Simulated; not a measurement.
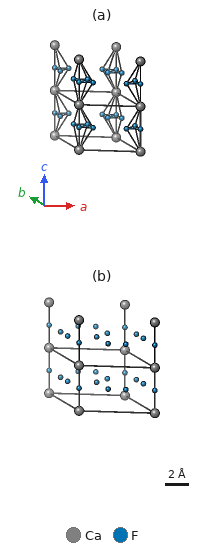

The structure of a crystal of CaF$_{7}$ (a generated structure, set up in P6/mmm) (coarse preliminary run) before (top) and after (bottom) a relaxation, at one scale.

Style: ball-and-stick. Shown: the cell of the calculation, repeated 1 × 1 × 2 with one cell outlined, slightly off an axis.

The calculation used DFT PBE, scalar-relativistic, plane waves, PAW. Settings: plane-wave cutoff 420 eV; k-point mesh 6 × 6 × 4; occupations gaussian; smearing width 0.1 eV; no spin polarisation; cell and atoms relaxed; force threshold 0.04 eV/Å; at most 70 steps.

What changed between the two?

Answer. The largest moves relative to the cell, 1.05 Å, are those of F atoms. Ca stays in place. Cell: a = b 5.494 → 6.780 Å (+23.4 %), c 4.142 → 4.161 Å (+0.5 %). Volume +53.0 %. Among the contacts that change: F–F 2.991 → 1.587 Å, F–F 1.252 → 2.597 Å, Ca–F 2.420 → 3.327 Å, Ca–F 2.071 → 2.081 Å. Bonds break, among them: Ca–F (2.42 → 3.33 Å), F–F (1.25 → 2.60 Å). The space group stays P6/mmm (No. 191). Over 17 accepted moves (21 points after the start) the energy falls by 11777 meV per atom. Largest force component: 69 eV/Å at the start, 0.014 eV/Å at the end. The pressure goes from 261.81 to 0.15 GPa. The line search rejected the trial step at point 6 of the run. At 3 points the geometry stayed and the basis and grid were re-selected for the new cell (energy shift of 88.5 meV per atom at most each time).

Limits of the set-up: the k-point mesh is coarse for a cell with partly filled bands; an odd number of electrons was run without spin polarisation, which fails if the electron would localise; layers or molecules are held without a dispersion correction, so their spacing is unreliable.

Time and hardware: the PBE cell relaxation behind this (8 atoms in its input) took 35 s of wall time on one thread of AMD EPYC 9R45 (Zen 5), with a peak memory of 0.5 GiB. The command was `dft run input.yaml --threads 1 --pin off --max-ram 2560MiB --backend cpu --events-out ev --progress --plain --runs-dir out`. The host was shared with other jobs. The program was a development build.
